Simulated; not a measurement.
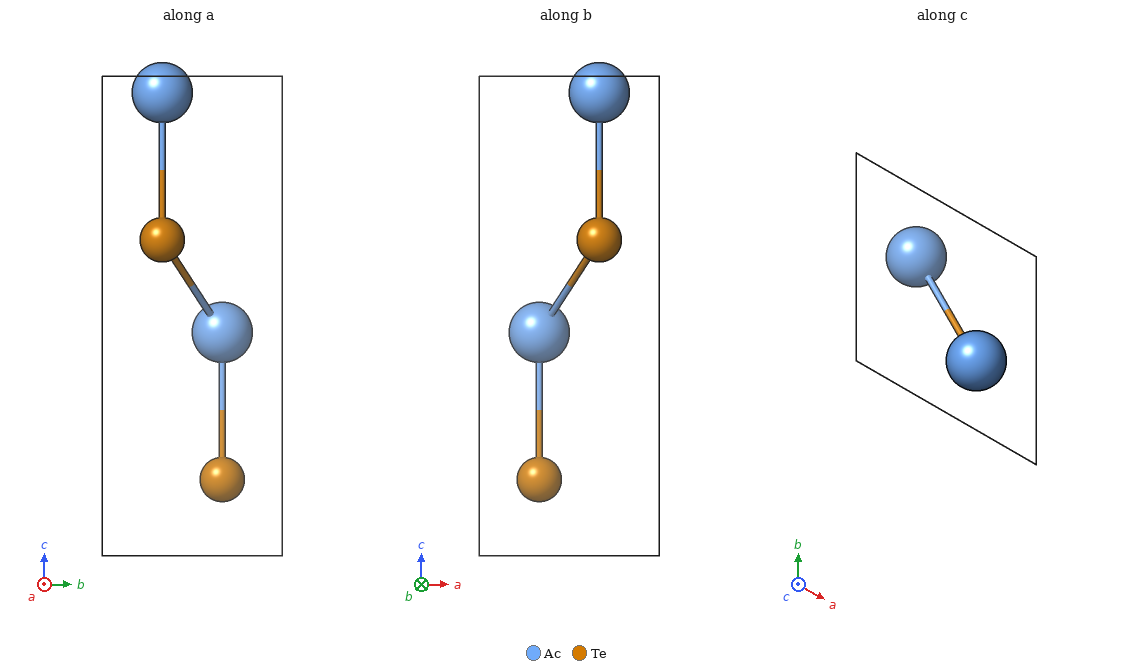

Crystal structure, ball-and-stick style, seen along the a axis, along the b axis and along the c axis. The frame is the conventional unit cell; atoms at its boundary are shown with their periodic copies.

Lattice parameters: a = 4.4644 Å, b = 4.4644 Å, c = 10.2953 Å, α = 90.000°, β = 90.000°, γ = 120.000°.

Put the structure into a CIF in P1 with every atom of the cell, with free fractional coordinates to two decimals.

Answer.
```cif
data_structure
_symmetry_space_group_name_H-M 'P 1'
_symmetry_Int_Tables_number 1
_cell_length_a 4.4644
_cell_length_b 4.4644
_cell_length_c 10.2953
_cell_angle_alpha 90.000
_cell_angle_beta 90.000
_cell_angle_gamma 120.000
_cell_volume 177.70
loop_
_atom_site_label
_atom_site_type_symbol
_atom_site_fract_x
_atom_site_fract_y
_atom_site_fract_z
_atom_site_occupancy
Ac1 Ac 0.6667 0.3333 0.97 1
Ac2 Ac 0.3333 0.6667 0.47 1
Te1 Te 0.6667 0.3333 0.66 1
Te2 Te 0.3333 0.6667 0.16 1
```

The structure was taken from a structure type filled with these elements by a generator (whether the compound takes this form wasn't checked). It was relaxed at fixed volume with DFT PBEsol, scalar-relativistic, plane waves, PAW.

The PBEsol fixed-volume relaxation behind this (4 atoms in its input) took 51 s (wall time) on 4 threads (processor not recorded). The program was a development build.
